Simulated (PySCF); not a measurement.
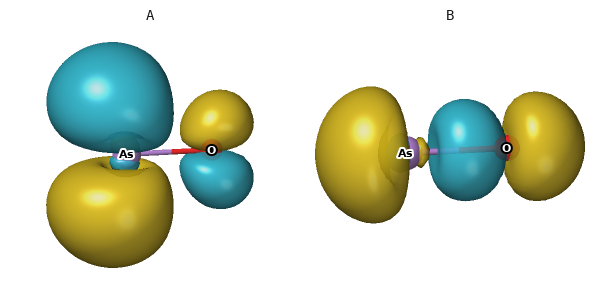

*AsO (charge −1, triplet). Two frontier α-spin orbitals, each drawn at the value that holds 80 % of its norm (yellow and cyan are the two phases), in no order; of a degenerate pair one member is drawn.*

The calculation used PBE0/aug-cc-pVDZ(-PP), non-relativistic Hamiltonian with scalar-relativistic core potentials where named, at a bond length of 1.711 Å in PySCF.

Q: Name the orbitals and rank them from lowest to highest energy.

A: Orbital B: σ, occupied in this spin, −3.61 eV; shared between the atoms (As 40 %, O 60 %).
Orbital A: π, occupied in this spin, 0.50 eV; mainly on As (85 %).
